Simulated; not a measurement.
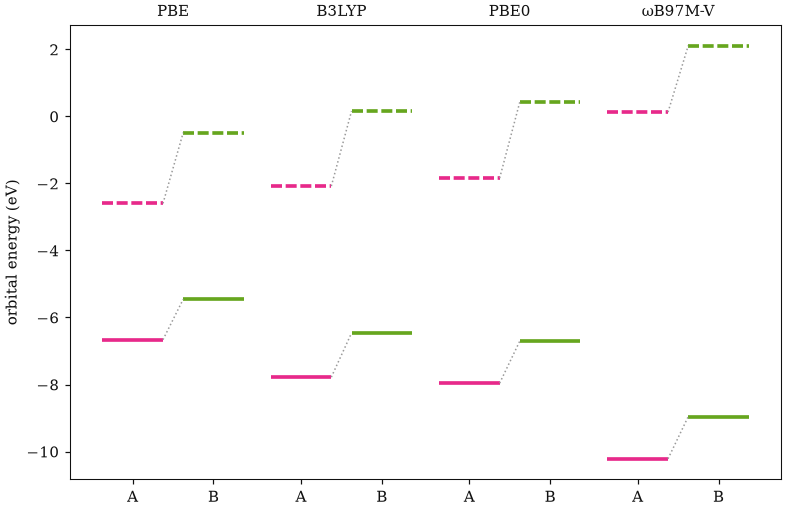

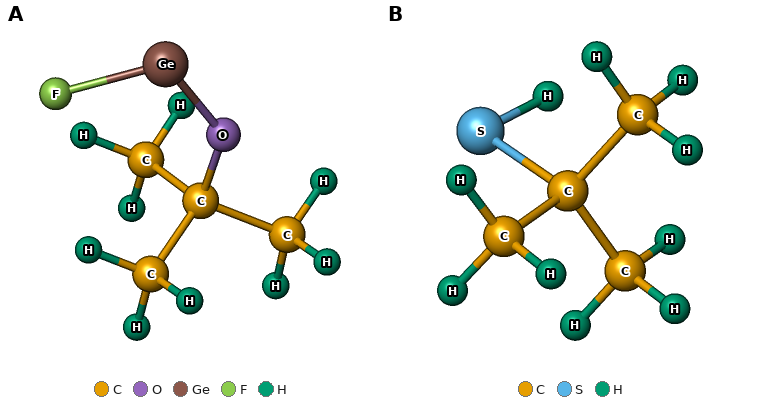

One change: A, C₄H₉FGeO (SMILES CC(C)(C)[O][Ge][F]), becomes B, C₄H₁₀S (SMILES CC(C)(C)S). GeOF (bound through O) on C is replaced by SH. HOMO (solid) and LUMO (dashed) computed in def2-TZVPP at PBE0-D4/def2-TZVP geometries, both minima by their frequencies, gas phase. Empty levels above zero depend strongly on the basis.

### What does the change do to HOMO and LUMO?

PBE: the HOMO rises by 1.21 eV, the LUMO rises by 2.11 eV, and the separation goes from 4.07 to 4.97 eV. B3LYP: the HOMO rises by 1.32 eV, the LUMO rises by 2.24 eV, and the separation goes from 5.70 to 6.62 eV. PBE0: the HOMO rises by 1.26 eV, the LUMO rises by 2.28 eV, and the separation goes from 6.12 to 7.14 eV. ωB97M-V: the HOMO rises by 1.26 eV, the LUMO rises by 1.98 eV, and the separation goes from 10.34 to 11.07 eV.

### Do the functionals agree on the effect?

They agree on the direction for both levels; the HOMO shift lies between 1.21 and 1.32 eV and the LUMO shift between 1.98 and 2.28 eV, while the separations themselves differ by up to 6.3 eV between functionals.

Caveats: one conformer of each flexible molecule.
